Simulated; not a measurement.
# Geometry relaxation, with input and output: Sn

The run: geometry relaxation of Sn (Fd-3m, 4 atoms in the cell). Method and program: DFT PBE, scalar-relativistic, plane waves, PAW, no spin polarisation.

The structure was made by a generator, so it may or may not be a known phase. Figures and captions count atoms from 1; the log counts them from 0 in places.

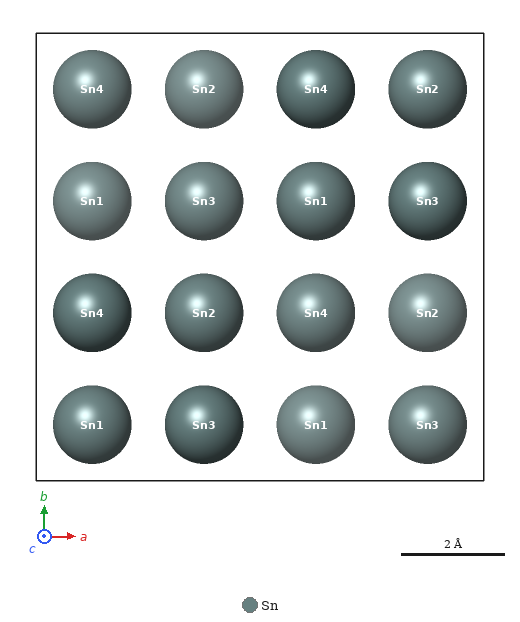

The starting structure (spheres-only view of the cell 4 times as large as that of the calculation, set on its symmetry axes, along the c axis; atoms are numbered from 1 in the order of the input). An atom can appear more than once, as a periodic image.

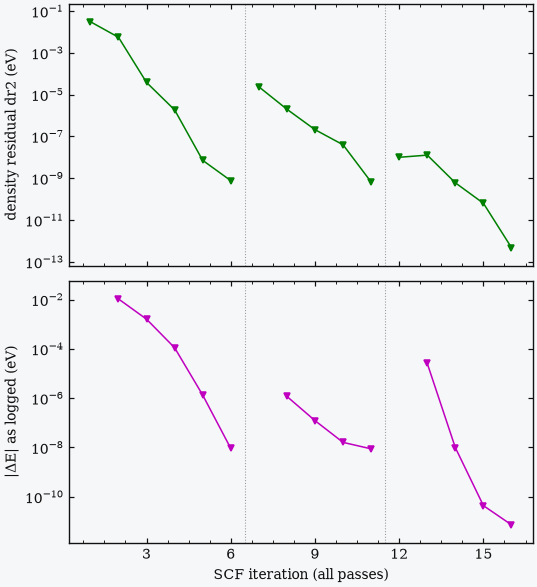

Convergence of the self-consistent field: density residual dr2 and size of the energy change against the SCF iteration. The dotted lines part the SCF passes of the relaxation: geometry steps, rejected trials and re-solves on a re-selected basis. The passes take 6, 5 and 5 iterations.

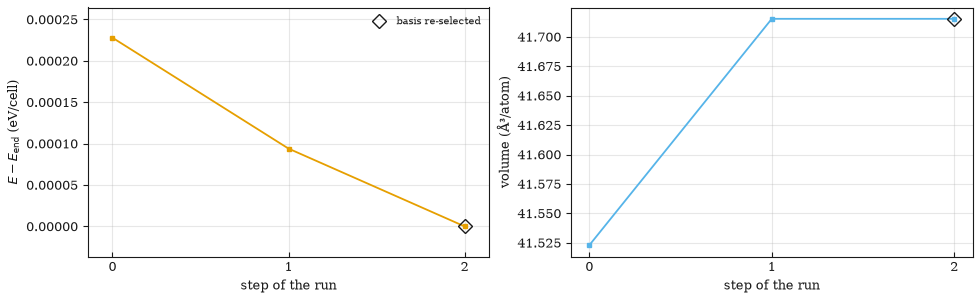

Progress of the relaxation, step by step (the first geometry is step 0 here and step 1 in the log). The energy falls by 0.1 meV per cell of the calculation in 1 geometry step. All forces vanish by symmetry, so only the cell relaxes. Pressure: 0.11 GPa at the start and −0.02 GPa at the end. The atoms keep their places relative to the cell (all moves are under 0.005 Å). Cell: a = b = c 8.726 → 8.739 Å (+0.2 %). Volume +0.5 %. Among the contacts that change: Sn1–Sn2 3.085 → 3.090 Å. The space group stays Fd-3m (No. 227). A last SCF at the same geometry on a re-selected plane-wave basis shifts the energy by −0.1 meV per cell of the calculation. (Atoms are counted from 1 in the order of the input.)

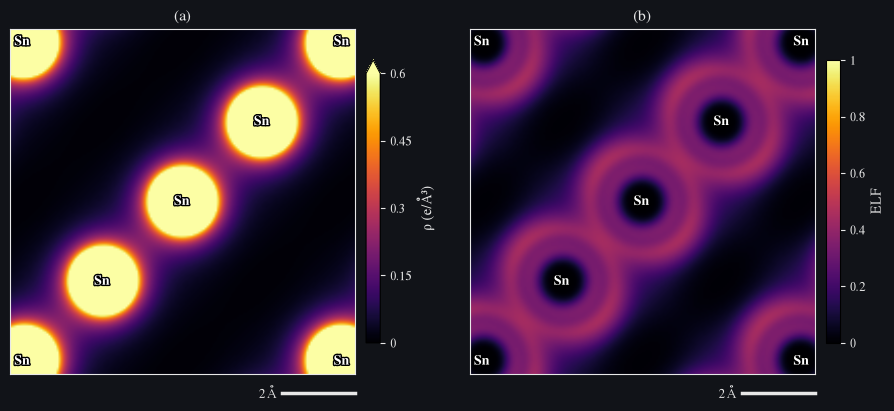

(a) valence charge density (pseudo); (b) ELF on the (100) plane of the conventional cell. Sn–Sn (3.09 Å): the density is about 0.22 e/Å³ at the midpoint; the ELF is about 0.45 at the midpoint (metallic bonding. Away from the nuclei the density in this plane falls to 0.007 e/Å³ at its lowest. The fields are those of the smooth PAW valence density.

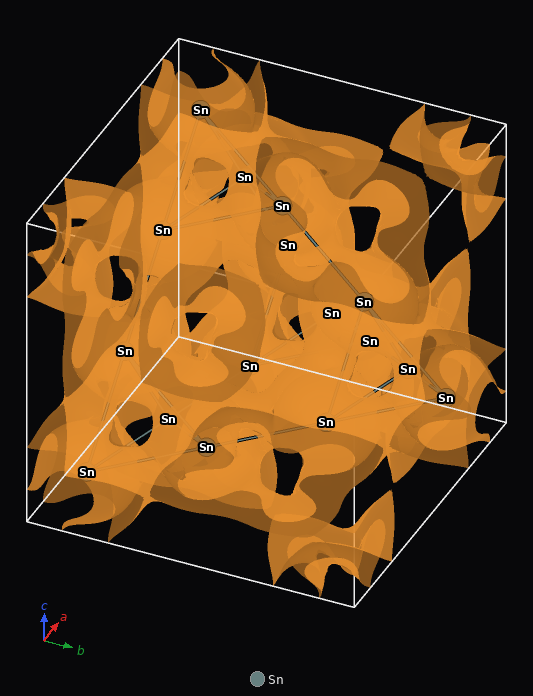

Isosurface of the electron localisation function at 0.4 (orange), seen at an oblique angle. Core shells and regions of very low density are left out. Sticks mark near contacts. The outline is the cell set on symmetry axes. Along the contacts the grid gives the following. Sn–Sn (3.09 Å): the ELF is about 0.45 at the midpoint, as expected for nearly free electrons, as in a simple metal.

These pictures come from the run below.

Input
```yaml
crystal:
  lattice:
    - [0.0, 4.3628729302, 4.3628729302]
    - [4.3628729302, 0.0, 4.3628729302]
    - [4.3628729302, 4.3628729302, 0.0]
  atoms:
    - { symbol: Sn, position: [0.625, 0.625, 0.625] }
    - { symbol: Sn, position: [0.625, 0.625, 0.125] }
    - { symbol: Sn, position: [0.625, 0.125, 0.625] }
    - { symbol: Sn, position: [0.125, 0.625, 0.625] }
basis:
  ecutwfc: 420
kpoints:
  mp_grid: { grid: [10, 10, 10] }
hamiltonian:
  xc: pbe
scf:
  occupations: { method: gaussian, width: 0.1 }
output:
  forces: true
  stress: true
  eigenvalues: true
  write_density: true
  write_potential: true
  elf: true
  volumetric_format: npy
relax:
  adjacent_minimum: "off"
  f_tol: 0.01
  max_steps: 80
  cell: { stress_tol: 0.05 }
```

Command:
```bash
dft run input.yaml --threads 1 --pin off --max-ram 2560MiB --backend cpu --events-out ev --progress --plain --runs-dir out
```

The program's output
```
Engine: dft, x86_64-unknown-linux-gnu
Pseudopotentials: kind: paw
Pseudopotential: Sn, paw, valence charge 14, recommended cutoff 420 eV (normal), Sn.paw
Functional definition: PBE
  parameter kappa = 0.804
  parameter beta = 0.06672455060314922
  exchange = pbe_x(kappa = kappa, mu = beta*pi^2/3)
  correlation = pbe_c(beta = beta)
Crystal: 4 atoms, lattice volume = 166.092 Å³
Basis set: ecut = 420 eV, 3287 PW (Γ), exchange–correlation on 90×90×90 points (8 copies of the dense FFT grid, shifted against one another)
Bands: 34, of which v1, the nominal top of the filled ones, is band 28 counted from 1 (27 counted from 0)
Symmetry: 48 space group operations
Space group: Fd-3m (ITA 227), of the structure as read, at distance tolerance 5.5e-5 Å
k-points: 47 of 1000
Non-local potential: Sn, projectors of the file, l = 0: 2, l = 1: 2, l = 2: 2, l = 3: 2
PAW form: soft (Blöchl's): semilocal exchange-correlation on the pseudo side does not see the compensation charge
PAW one-centre angular grid: Sn, 590 points (default); XC on 64 Gauss nodes
Initial density: superposition of atomic densities (neutral atoms: chi_scale 0, normalization atom), corrected by the library's trained network
Initial wavefunctions: pseudopotential atomic-orbital guess
Functional: x = pbe(κ = 0.804, μ = 0.2195149727645171), c = pbe(β = 0.06672455060314922)
SCF iter   1: F=—  HF=-24095.259027 eV  |F-HF|=—  |Δ(HF+E_count)|=         —  Δρ=2.81e-3  dr2=3.09e-2  ethr=1.77e-3  ⟨swp⟩=6.3  Hψ=6609  notcnv=0
preconditioner: auto → LDOS  [metal: Δε(μ)=0.030 eV  Ē_g=18.902 eV  σ=0.100 eV  W_gap=0.17  n_scr=26 (ndim 8)  ℏωp=21.6 eV  f_vac=0.202  D(μ)=1.76/eV (n_scr^D=8)  β→1.0]
SCF iter   2: F=—  HF=-24095.248393 eV  |F-HF|=—  |Δ(HF+E_count)|=   1.06e-2  Δρ=1.36e-3  dr2=5.57e-3  ethr=5.51e-5  ⟨swp⟩=2.6  Hψ=3462  notcnv=0  defer=42
SCF iter   3: F=—  HF=-24095.246797 eV  |F-HF|=—  |Δ(HF+E_count)|=   1.60e-3  Δρ=1.70e-4  dr2=3.84e-5  ethr=9.94e-6  ⟨swp⟩=2.0  Hψ=1933  notcnv=0  defer=42
SCF iter   4: F=—  HF=-24095.246908 eV  |F-HF|=—  |Δ(HF+E_count)|=   1.11e-4  Δρ=2.96e-5  dr2=1.87e-6  ethr=6.86e-8  ⟨swp⟩=2.0  Hψ=2888  notcnv=0  defer=42
iter 5 did not close the SCF: its close was put off for the readings that it lacked (scf_convergence_deferred on its scf_iter line)
SCF iter   5: F=-24095.246910 eV  HF=-24095.246910 eV  |F-HF|=1.02e-8  |Δ(HF+E_count)|=   1.34e-6  Δρ=2.48e-6  dr2=7.21e-9  ethr=3.34e-9  ⟨swp⟩=2.0  Hψ=1943  notcnv=0  defer=42
SCF iter   6: F=-24095.246910 eV  HF=-24095.246910 eV  |F-HF|=3.82e-10  |Δ(HF+E_count)|=   9.19e-9  Δρ=7.94e-7  dr2=7.71e-10  ethr=1.29e-11  ⟨swp⟩=10.0  Hψ=11178  notcnv=0
SCF 1 converged in 6 iterations: F = -24095.246910 eV  dr2 = 7.71e-10
  greatest PAW one-centre occupation: 0.991 electrons in one spin orbital (limit 2), on the Sn atom at site 1 (counted from 0), in its partial waves of l = 2
relax step   1: F+E_penalty+E_count = -24095.24690976 eV  Δ(F+E_penalty+E_count) = +0.000e0 eV  max|allowed force component| = 9.624e-29 eV/Å  Δτ_max = 0.0000 Å  P = +0.115 GPa  Ω = 166.092 Å³  (6 SCF iters, dr2 threshold 1.00e-7 eV, accepted)
Crystal: 4 atoms, lattice volume = 166.861 Å³
Initial density: handed on by an earlier stage of this run
Initial wavefunctions: those handed on with the density
iter 1 solved again at ethr=5.05e-8 eV; its pass at ethr=3.10e-3 eV (dr2=2.83e-5 eV) is discarded
SCF iter   1: F=—  HF=-24095.247045 eV  |F-HF|=—  |Δ(HF+E_count)|=         —  Δρ=8.45e-5  dr2=2.38e-5  ethr=5.05e-8  ⟨swp⟩=3.5  Hψ=9265  notcnv=0
preconditioner: auto → LDOS  [metal: Δε(μ)=0.029 eV  Ē_g=18.952 eV  σ=0.100 eV  W_gap=0.16  n_scr=26 (ndim 8)  ℏωp=21.5 eV  f_vac=0.206  D(μ)=1.80/eV (n_scr^D=8)  β→1.0]
SCF iter   2: F=—  HF=-24095.247044 eV  |F-HF|=—  |Δ(HF+E_count)|=   1.18e-6  Δρ=3.13e-5  dr2=2.01e-6  ethr=4.24e-8  ⟨swp⟩=2.0  Hψ=1980  notcnv=0
SCF iter   3: F=—  HF=-24095.247044 eV  |F-HF|=—  |Δ(HF+E_count)|=   1.23e-7  Δρ=7.91e-6  dr2=2.12e-7  ethr=3.59e-9  ⟨swp⟩=2.0  Hψ=2656  notcnv=0
SCF iter   4: F=—  HF=-24095.247044 eV  |F-HF|=—  |Δ(HF+E_count)|=   1.61e-8  Δρ=3.96e-6  dr2=4.00e-8  ethr=5.87e-11  ⟨swp⟩=11.0  Hψ=11881  notcnv=0
SCF iter   5: F=-24095.247044 eV  HF=-24095.247044 eV  |F-HF|=1.60e-10  |Δ(HF+E_count)|=   8.80e-9  Δρ=4.90e-7  dr2=6.64e-10  ethr=5.87e-11  ⟨swp⟩=8.6  Hψ=9532  notcnv=0
SCF 2 converged in 5 iterations: F = -24095.247044 eV  dr2 = 6.64e-10
  greatest PAW one-centre occupation: 0.991 electrons in one spin orbital (limit 2), on the Sn atom at site 2 (counted from 0), in its partial waves of l = 2
relax step   2: F+E_penalty+E_count = -24095.24704377 eV  Δ(F+E_penalty+E_count) = -1.340e-4 eV  max|allowed force component| = 2.209e-28 eV/Å  Δτ_max = 0.0000 Å  P = -0.017 GPa  Ω = 166.861 Å³  energy of the carried Pulay correction = -9.895e-5 eV  (5 SCF iters, dr2 threshold 3.29e-8 eV, accepted)
Initial wavefunctions: pseudopotential atomic-orbital guess (no wavefunctions were taken with the density)
iter 1 solved again at ethr=6.69e-7 eV; its pass at ethr=3.10e-3 eV (dr2=3.74e-4 eV) is discarded
SCF iter   1: F=—  HF=-24095.247112 eV  |F-HF|=—  |Δ(HF+E_count)|=         —  Δρ=5.04e-6  dr2=1.01e-8  ethr=6.69e-7  ⟨swp⟩=3.0  Hψ=10159  notcnv=0
eigensolver tolerance schedule: the retry pair's looser diagonalisation over-reported the residual by 37234.17 of it (diagonalisation noise at an unbounded share of the residual, at the tolerance the schedule requests for it); recorded, not acted on — ethr = c·dr2/N_el stays at c = 1.0e-1
SCF iter   2: F=—  HF=-24095.247138 eV  |F-HF|=—  |Δ(HF+E_count)|=   2.56e-5  Δρ=3.97e-6  dr2=1.28e-8  ethr=1.80e-11  ⟨swp⟩=4.1  Hψ=5185  notcnv=0
SCF iter   3: F=—  HF=-24095.247138 eV  |F-HF|=—  |Δ(HF+E_count)|=   9.83e-9  Δρ=8.58e-7  dr2=6.07e-10  ethr=1.80e-11  ⟨swp⟩=2.0  Hψ=2916  notcnv=0
SCF iter   4: F=—  HF=-24095.247138 eV  |F-HF|=—  |Δ(HF+E_count)|=  4.37e-11  Δρ=2.55e-7  dr2=6.37e-11  ethr=1.08e-12  ⟨swp⟩=2.4  Hψ=2929  notcnv=0
SCF iter   5: F=-24095.247138 eV  HF=-24095.247138 eV  |F-HF|=7.28e-12  |Δ(HF+E_count)|=  7.28e-12  Δρ=2.17e-8  dr2=4.82e-13  ethr=1.00e-12  ⟨swp⟩=6.9  Hψ=7740  notcnv=0
SCF 3 converged in 5 iterations: F = -24095.247138 eV  dr2 = 4.82e-13
  greatest PAW one-centre occupation: 0.991 electrons in one spin orbital (limit 2), on the Sn atom at site 0 (counted from 0), in its partial waves of l = 2
relax step   3: F+E_penalty+E_count = -24095.24713766 eV  Δ(F+E_penalty+E_count) = -9.389e-5 eV  max|allowed force component| = 4.418e-28 eV/Å  Δτ_max = 0.0000 Å  P = -0.017 GPa  Ω = 166.861 Å³  stress off target by 1.71e-2 GPa  SCF on the basis re-selected at this cell (its energy is not comparable with the rows above)  (5 SCF iters)
basis re-selected at this cell: Δ(F+E_penalty+E_count) = -9.389e-5 eV, ΔP = -0.000 GPa vs the last step (what re-selecting the basis moved, of the pressure what is left beyond the Pulay correction that the steps carried, after the strain that the cell walked since its last selection, with what the two solves' SCF thresholds leave and, on support functions, any second-order correction that the steps lacked; it is no measure of the basis error at this ecutwfc). This SCF's stress stands 1.71e-2 GPa from its target on what of the cell is left free (relax.cell.stress_tol is 5.00e-2 GPa) and its largest allowed force component is 4.42e-28 eV/Å (relax.f_tol is 1.00e-2 eV/Å): within both
SCF converged after 5 iterations
Free energy (F): -24095.247138 eV
Harris-Foulkes:  -24095.247138 eV  (|F-HF|=7.28e-12)
Internal energy: -24095.238155 eV  (E = F + TS)
E sigma→0 (E₀):  -24095.242646 eV
Entropy (-TS):   -0.008983 eV (-2.246 meV/atom)
Fermi energy:    5.448262 eV
--- Per-component energies (eV) ---
  E_band       = -616.776390
  E_kinetic    = 743.137089
  E_local      = -5662.955940  (includes V_loc(G=0)·N_el)
  E_nonlocal   = -129.905542
  E_hartree    = 3115.806029
  E_xc         = -1528.061629
  E_vxc        = -380.880184  (∫ρ·V_xc dr)
  E_paw        = -16543.137218  (= ΣΔE_a)
  E_vpaw       = -1417.783889  (= ΣTr[D̂ρ^β])
  E_aug_tail   = -0.000002  (compensation charges beyond the density's cutoff)
  E_ewald      = -4090.120943
  E_smearing   = -0.008983  (= −TS)
  E_closure    = 0.000000  (closes the sum)
  Σ components = -24095.247138   (vs F -24095.247138, Δ=0.00e0)
--- Forces (eV/Å), atoms counted from 1 ---
  atom   1  Sn     0.00000000    -0.00000000     0.00000000
  atom   2  Sn     0.00000000    -0.00000000     0.00000000
  atom   3  Sn     0.00000000    -0.00000000    -0.00000000
  atom   4  Sn     0.00000000     0.00000000     0.00000000
  max |Σ_I F_I| component: 2.44e-27 eV/Å
--- Stress (GPa, compression-positive) ---
       -0.017102      -0.000000      -0.000000
       -0.000000      -0.017102      -0.000000
       -0.000000      -0.000000      -0.017102
  P = ⅓ Tr σ = -0.0171 GPa (-0.171 kbar)
--- Band table (eV; the first three rows and the last of 47) ---
  k-point 0: bands = ["-16.1737", "-16.0774", "-16.0774", "-16.0761", "-16.0761", "-16.0761", "-15.9347", "-15.9347", "-15.9347", "-15.8505", "-15.8505", "-15.8505", "-15.8383", "-15.8383", "-15.7992", "-15.7992", "-15.7992", "-15.7070", "-15.7070", "-15.7070", "-4.6233", "0.5598", "0.5598", "0.5598", "0.6350", "3.3187", "3.3187", "3.3187", "5.0658", "5.0658", "8.0417", "10.2553", "10.2553", "10.2553"]
  k-point 1: bands = ["-16.1678", "-16.0762", "-16.0762", "-16.0741", "-16.0685", "-16.0685", "-15.9347", "-15.9330", "-15.9330", "-15.8519", "-15.8519", "-15.8505", "-15.8394", "-15.8394", "-15.8069", "-15.7999", "-15.7999", "-15.7148", "-15.7148", "-15.7070", "-4.5802", "-0.2118", "0.5154", "0.5154", "1.3322", "3.4132", "3.4132", "3.4503", "5.0856", "5.0856", "8.1891", "10.1077", "10.4001", "10.4001"]
  k-point 2: bands = ["-16.1524", "-16.0743", "-16.0743", "-16.0671", "-16.0451", "-16.0451", "-15.9345", "-15.9277", "-15.9277", "-15.8573", "-15.8573", "-15.8506", "-15.8416", "-15.8416", "-15.8293", "-15.8028", "-15.8028", "-15.7364", "-15.7364", "-15.7070", "-4.4547", "-0.9821", "0.4105", "0.4105", "1.8053", "3.6282", "3.6282", "3.9343", "5.2006", "5.2006", "8.5871", "9.8713", "10.2310", "10.2310"]
  k-point 46: bands = ["-16.0529", "-16.0529", "-16.0247", "-16.0247", "-15.9458", "-15.9458", "-15.9314", "-15.9314", "-15.8986", "-15.8986", "-15.8917", "-15.8917", "-15.8713", "-15.8713", "-15.8474", "-15.8474", "-15.8153", "-15.8153", "-15.7819", "-15.7819", "-3.2045", "-3.2045", "-0.2945", "-0.2945", "3.7338", "3.7338", "4.9619", "4.9619", "6.9471", "6.9471", "7.1877", "7.1877", "9.5411", "9.5411"]
--- Relaxed structure (2 steps of the walk, 2 accepted, 1 SCFs on fresh bases) ---
  F+E_penalty+E_count = -24095.24713766 eV   max|allowed force component| = 4.418e-28 eV/Å   (the final SCF, on the basis selected at the relaxed cell)
  cell:  # Å, volume = 166.8613 Å³
    - [3.821529024671693e-35, 4.369602088259973, 4.369602088259973]
    - [4.369602088259973, 7.643058049343386e-35, 4.369602088259973]
    - [4.369602088259973, 4.369602088259973, 0.0]
  atoms:
    - { symbol: Sn, position: [0.6249999999999999, 0.6249999999999999, 0.6249999999999999] }
    - { symbol: Sn, position: [0.6249999999999999, 0.6249999999999999, 0.125] }
    - { symbol: Sn, position: [0.6249999999999999, 0.125, 0.6249999999999998] }
    - { symbol: Sn, position: [0.125, 0.6249999999999999, 0.6249999999999998] }
```

Trajectory as extended XYZ (Å, eV, eV/Å), 3 frames, from step=1 to step=3
```
4
Lattice="0.0000 4.3629 4.3629 4.3629 0.0000 4.3629 4.3629 4.3629 0.0000" Properties=species:S:1:pos:R:3:forces:R:3 step=1 energy=-24095.24691 pressure_GPa=0.11
Sn    5.4536    5.4536    5.4536    0.0000   0.0000   0.0000
Sn    3.2722    3.2722    5.4536    0.0000   0.0000   0.0000
Sn    3.2722    5.4536    3.2722    0.0000   0.0000   0.0000
Sn    5.4536    3.2722    3.2722    0.0000   0.0000   0.0000
4
Lattice="0.0000 4.3696 4.3696 4.3696 0.0000 4.3696 4.3696 4.3696 0.0000" Properties=species:S:1:pos:R:3:forces:R:3 step=2 energy=-24095.24704 pressure_GPa=-0.02
Sn    5.4620    5.4620    5.4620    0.0000   0.0000   0.0000
Sn    3.2772    3.2772    5.4620    0.0000   0.0000   0.0000
Sn    3.2772    5.4620    3.2772    0.0000   0.0000   0.0000
Sn    5.4620    3.2772    3.2772    0.0000   0.0000   0.0000
4
Lattice="0.0000 4.3696 4.3696 4.3696 0.0000 4.3696 4.3696 4.3696 0.0000" Properties=species:S:1:pos:R:3:forces:R:3 step=3 energy=-24095.24714 pressure_GPa=-0.02
Sn    5.4620    5.4620    5.4620    0.0000   0.0000   0.0000
Sn    3.2772    3.2772    5.4620    0.0000   0.0000   0.0000
Sn    3.2772    5.4620    3.2772    0.0000   0.0000   0.0000
Sn    5.4620    3.2772    3.2772    0.0000   0.0000   0.0000
```

Key numbers

```csv
quantity,value
outcome,converged
space group (tolerance 0.01 Å),Fd-3m (227)
electrons treated,56
free energy,−24095.2471 eV
Fermi energy,5.448 eV
gap on the k-point mesh,none (metallic)
pressure,−0.02 GPa
final volume,166.86 Å³
largest force (length of the vector) at the end,under 0.001 eV/Å
final cell,"a = 6.180 Å, b = 6.180 Å, c = 6.180 Å, α = 60.00°, β = 60.00°, γ = 60.00°"
hardware,"1 thread of Intel Xeon @ 2.50GHz (Skylake/Cascade Lake), 192 GiB of memory available, shared host"
wall time,56 s
peak memory,0.61 GiB
```
